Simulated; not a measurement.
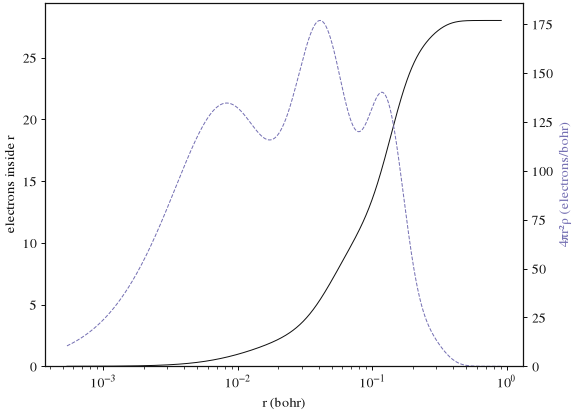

System: the neptunium ion Np⁶⁵⁺, configuration [Ar] 3d8 4s2 (high spin). Theory: scalar-relativistic Kohn-Sham, PBE, spin-polarised, spherical densities, point nucleus (computed with the in-house radial solver).

The plot shows the number of electrons inside radius r (solid) and the radial density 4πr²ρ (dashed).

> Describe it and give its main numbers.

The count levels off at 28 electrons. Half of them lie within 0.103 bohr, 90 % within 0.219 bohr and 99 % within 0.374 bohr. The radial density has minima at 0.0173 and 0.0793 bohr, where the count stands at 1.9 and 10.9; these part the shells that the density resolves.

Run time: the run behind this needed 0.19 s of wall time on one thread (processor not recorded).
